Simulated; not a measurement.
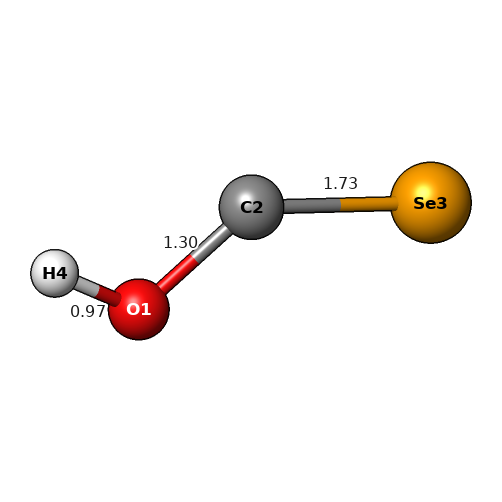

The numbers beside the sticks are distances in Å. Sticks don't show bond order. Charge 0, doublet. The geometry was computed by an optimisation with PBE0-D4/def2-TZVP. No frequency run is at hand to confirm it as a minimum.

Assign a bond order to each marked bond.

Answer. O1–C2 single; O1–H4 single; C2–Se3 double. This is one Lewis structure.

Write the SMILES.

Answer. O[C]=[Se]

The PBE0-D4/def2-TZVP relaxation behind this (4 atoms in its input) took 19 s of wall time on 2 threads of Arm Neoverse V2. The host was shared, so the time is rough. The program was a development build.
